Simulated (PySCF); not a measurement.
## Electronic structure of C4H11AlO2S in real space

```yaml
atoms:
  - { symbol: C, position_ang: [2.3867, -1.1443, -0.7335] }
  - { symbol: C, position_ang: [1.9372, 0.2197, -0.3496] }
  - { symbol: O, position_ang: [2.5634, 1.2406, -0.3684] }
  - { symbol: O, position_ang: [0.6374, 0.1972, 0.0669] }
  - { symbol: C, position_ang: [0.0922, 1.4026, 0.5515] }
  - { symbol: S, position_ang: [-1.5474, 0.9928, 1.1612] }
  - { symbol: C, position_ang: [-2.4841, 1.0438, -0.3854] }
  - { symbol: Al, position_ang: [-0.8714, -1.4849, 0.3798] }
  - { symbol: H, position_ang: [1.7418, -1.5219, -1.5266] }
  - { symbol: H, position_ang: [2.2559, -1.8060, 0.1239] }
  - { symbol: H, position_ang: [3.4233, -1.1265, -1.0538] }
  - { symbol: H, position_ang: [0.6887, 1.7879, 1.3847] }
  - { symbol: H, position_ang: [0.0389, 2.1587, -0.2383] }
  - { symbol: H, position_ang: [-2.3385, 2.0084, -0.8624] }
  - { symbol: H, position_ang: [-2.1745, 0.2229, -1.0370] }
  - { symbol: H, position_ang: [-3.5273, 0.9176, -0.1124] }
  - { symbol: H, position_ang: [-2.3837, -1.7048, 0.7110] }
  - { symbol: H, position_ang: [0.1795, -1.8609, 1.4823] }
  - { symbol: H, position_ang: [-0.6277, -1.5337, -1.1862] }
```

Geometry: GFN2-xTB.

The calculation used PBE0/pcSseg-1, SCF density, gas phase, non-relativistic (PySCF 2.14.0).

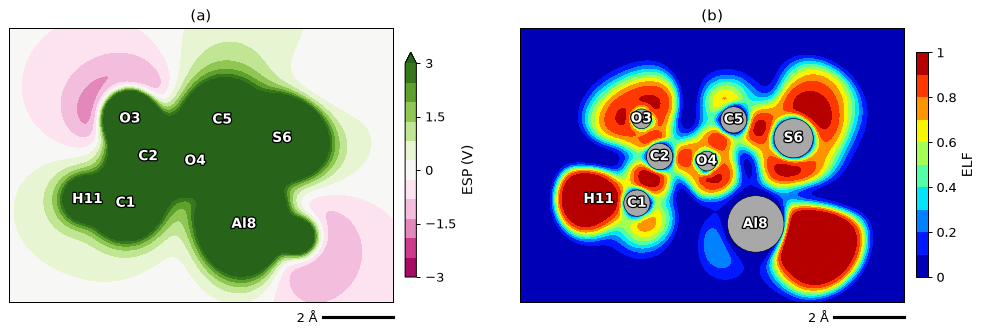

Figure 1. (a) molecular electrostatic potential; (b) electron localisation function on the plane of atoms C5, S6 and Al8. Grey discs cover the atomic cores in the ELF map.

Interpret the plot.

Answer.
- The plane passes through C, O, S, Al and H nuclei.
- C–O (1.20 Å): the ELF peaks at about 0.85 between the atoms (a short, multiple covalent bond).
- C–C (1.49 Å): the ELF peaks at about 0.95 between the atoms, as expected for a covalent bond.
- C–S (1.80 Å): the ELF peaks at about 0.95 between the atoms, as expected for localised, covalent bonding.
- Al–O (2.28 Å): the ELF is about 0.25 at the midpoint.
- Al–S (2.68 Å): the ELF peaks at about 0.90 in the valence shell of S, 0.9 Å from its nucleus, and is about 0.70 at the midpoint.
- The ELF also peaks beside O3 and S6, away from the bonds: lone-pair regions.
- In this plane, outside the dense part of the molecule, the potential is most negative (−1.6 V) near O3.

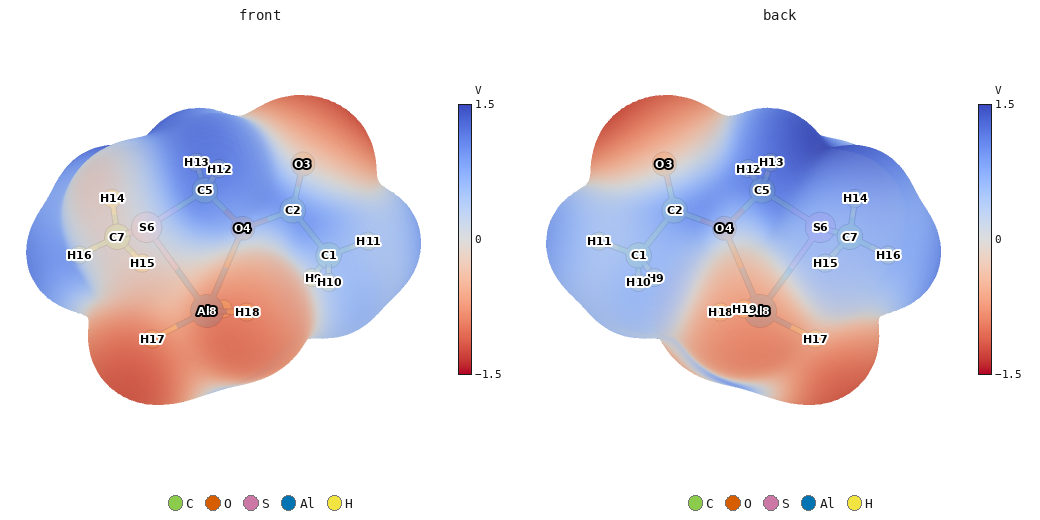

Figure 2. The electrostatic potential painted on the density surface at 0.001 e/bohr³, seen from the front and from behind; red is negative and blue positive.

Where is the surface potential most negative and most positive?

Answer. The most negative region (about −1.2 V) lies over O3 and H17, the most positive (about +1.5 V) over H13 and H14.

Run time: the PBE0/pcSseg-1 NMR shielding run behind this (19 atoms in its input) needed 2 min (wall time) on one thread of Intel Xeon at 2.5 GHz, with a peak memory of 0.93 GiB. The host was shared with other jobs.
